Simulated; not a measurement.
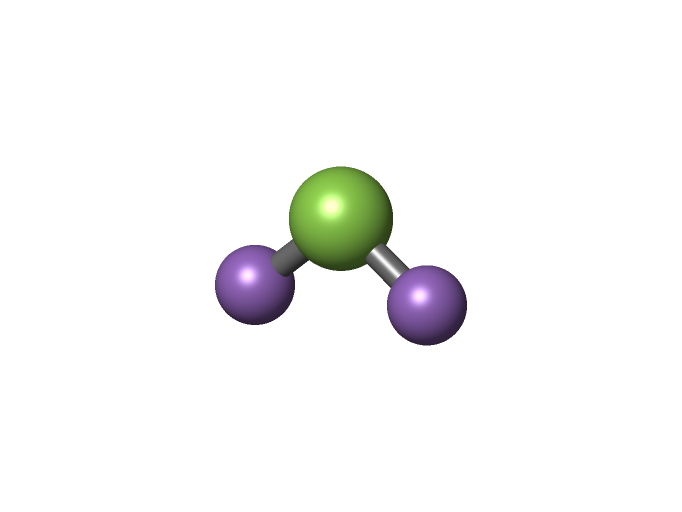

Every bond is drawn as one stick, whatever its order. Colours: hydrogen purple, oxygen green.

Computed geometry: PBE0-D4/def2-TZVP optimisation.

> Count the atoms of each element.

H2O, 3 atoms: 2 hydrogen and 1 oxygen.

> How many bonds of each kind are drawn?

2 O–H. Sticks follow a distance rule.

> Give the symmetry (Schoenflies symbol).

C2v.

The parts below concern this one geometry. Atoms keep their numbers from picture to picture.

### Vibrations

Harmonic vibrations computed with RKS PBE0-D4/def2-TZVP at a stationary point of the same level.

> How many vibrational modes are there, and where do they lie?

3 modes: 1623, 3852, 3959 cm⁻¹.

### Charges

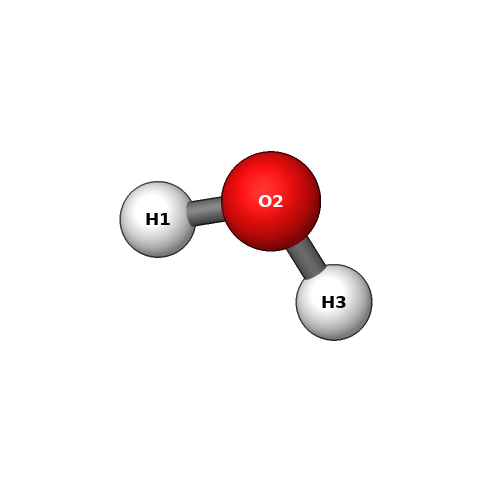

The questions are on Mulliken charges. Properties computed with RKS PBE0-D4/def2-TZVP.

List the Mulliken charges.

```
atom  value (e)
  H1       0.32
  O2      −0.65
  H3       0.32
```

### Dipole moment

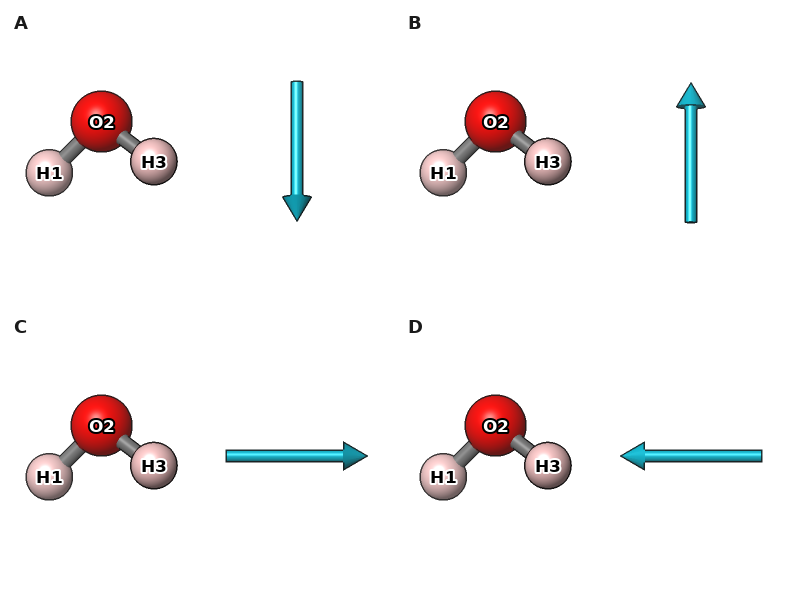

The same molecule four times, each with an arrow. Level of theory: RKS PBE0-D4/def2-TZVP.

> Which arrow points along the dipole moment, from the negative to the positive end?

A. The dipole moment is 2.07 D; it points from the side of O2 to the side of H1, H3 (the outermost atoms at the two ends).

### Electronic properties

Method: RKS PBE0-D4/def2-TZVPP.

Predict the main results.

- HOMO energy (Kohn–Sham orbital): −8.90 eV
- LUMO energy (Kohn–Sham orbital): 0.85 eV
- HOMO–LUMO gap: 9.75 eV

Mulliken values depend strongly on the basis set and can even reverse the polarity of a bond.

Wall-clock times with 3 atoms in the input: PBE0-D4/def2-TZVPP, 0.25 s; PBE0-D4/def2-TZVP relaxation, 0.96 s; PBE0-D4/def2-TZVP vibrational analysis, 1.5 s. They ran on 5 threads of AMD EPYC 7R13. Launch command: `dft run in.yaml --threads 5 --pin off --events-out ev --progress --plain --max-ram 66560MiB --backend cpu`. Each time covers all that its run computed. The hosts were shared with other jobs. The program was a development build.
